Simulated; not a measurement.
```xyz
5
charge -1, multiplicity 1
O    -1.6295   -0.4004    1.0133
Al   -0.2468   -0.0351    0.0031
O     1.2970    0.1815    0.4890
F    -0.8878    0.0363   -1.5608
H    -1.3583   -0.4610    1.9307
```

What structure does this define?

The species is AlFHO2(-). This geometry has Cs symmetry. All atoms lie on one plane. Coordination: 1 O bent; 1 Al trigonal planar.

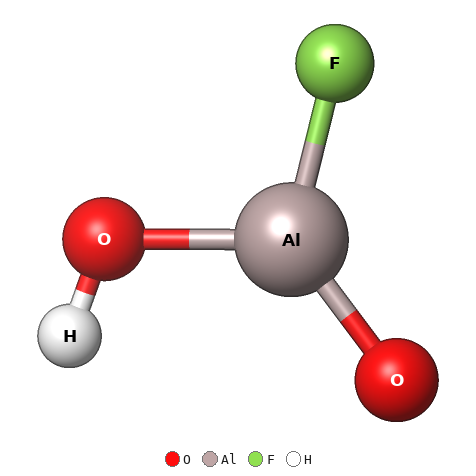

Source: calculation with the program.

The r2SCAN-D4/def2-TZVPPD run behind this (5 atoms in its input) took 3.7 s (wall time) on 2 threads of Arm Neoverse V1. The host was shared, so the time is rough. The program was a development build.
